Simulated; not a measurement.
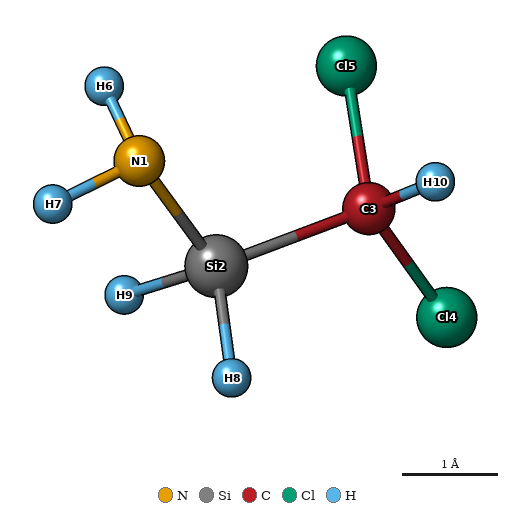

CH$_{5}$Cl$_{2}$NSi (coarse preliminary run), before the relaxation. Style: ball-and-stick. Shown at a tilt.

The start comes from a force field.

These are results of RKS PBE-D4/def2-SVP, not measurements.

The input:
```yaml
crystal:
  periodic: [false, false, false]
  atoms:
    - {symbol: N, position_ang: [0.088600, 1.198500, 1.201200]}
    - {symbol: Si, position_ang: [-0.594800, 0.034300, 0.152800]}
    - {symbol: C, position_ang: [0.628400, -1.082400, -0.630100]}
    - {symbol: Cl, position_ang: [-0.083600, -2.274600, -1.646900]}
    - {symbol: Cl, position_ang: [1.800500, -0.136300, -1.619800]}
    - {symbol: H, position_ang: [0.589600, 1.916800, 0.637000]}
    - {symbol: H, position_ang: [-0.707400, 1.787400, 1.572000]}
    - {symbol: H, position_ang: [-1.520000, -0.688900, 0.987200]}
    - {symbol: H, position_ang: [-1.364600, 0.820200, -0.805800]}
    - {symbol: H, position_ang: [1.246500, -1.626200, 0.155300]}
basis:
  gaussian: {orbitals: def2-SVP}
hamiltonian: {xc: pbe, dispersion: d4}
relax: {f_tol: 0.03, max_steps: 200}
```

Launched with:
```bash
dft run in.yaml --threads 4 --pin off --events-out ev --progress --plain --max-ram 10444MiB
```

> Where does the relaxation end?

Over 7 accepted moves (9 points after the start) the energy falls by 55.1 kJ/mol. The largest force component goes from 2.2 to 0.011 eV/Å. The line search rejected the trial steps at points 3, 4 of the run, counted from 0. The largest move after the best rigid fit is that of H7, 0.42 Å. Largest moves by element: H 0.42 Å, Si 0.15 Å, Cl 0.14 Å, N 0.14 Å, C 0.04 Å. Among the contacts that change: Si2–C3 1.832 → 1.916 Å, C3–Cl4 1.721 → 1.798 Å, Si2–H8 1.441 → 1.502 Å, Si2–H9 1.459 → 1.507 Å. Bond angles that change, for instance: N1–Si2–H9 104.3° → 117.8°, Si2–N1–H7 107.1° → 119.7°, H6–N1–H7 99.7° → 111.1°. The run took 15 s on 4 threads of Arm Neoverse V1, on a shared host.

Final geometry:

```xyz
10

N     0.0667    1.2836    1.0895
Si   -0.7215    0.0949    0.0991
C     0.6426   -1.0536   -0.6020
Cl   -0.1056   -2.3189   -1.6367
Cl    1.8155   -0.0277   -1.5261
H     0.6914    1.9627    0.6480
H    -0.4348    1.7014    1.8756
H    -1.6301   -0.6991    0.9932
H    -1.4764    0.5792   -1.1115
H     1.2354   -1.5736    0.1738
```

After the run, drawn alike:

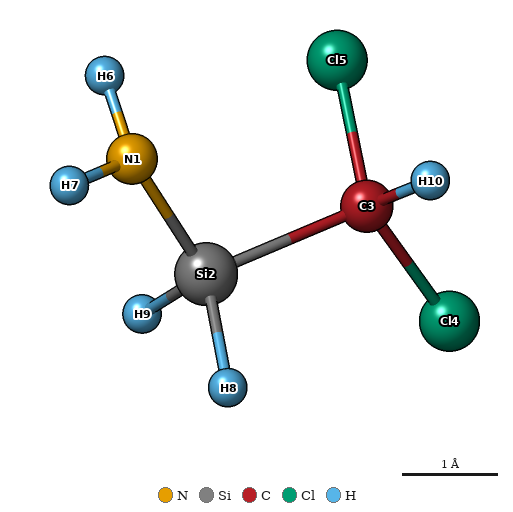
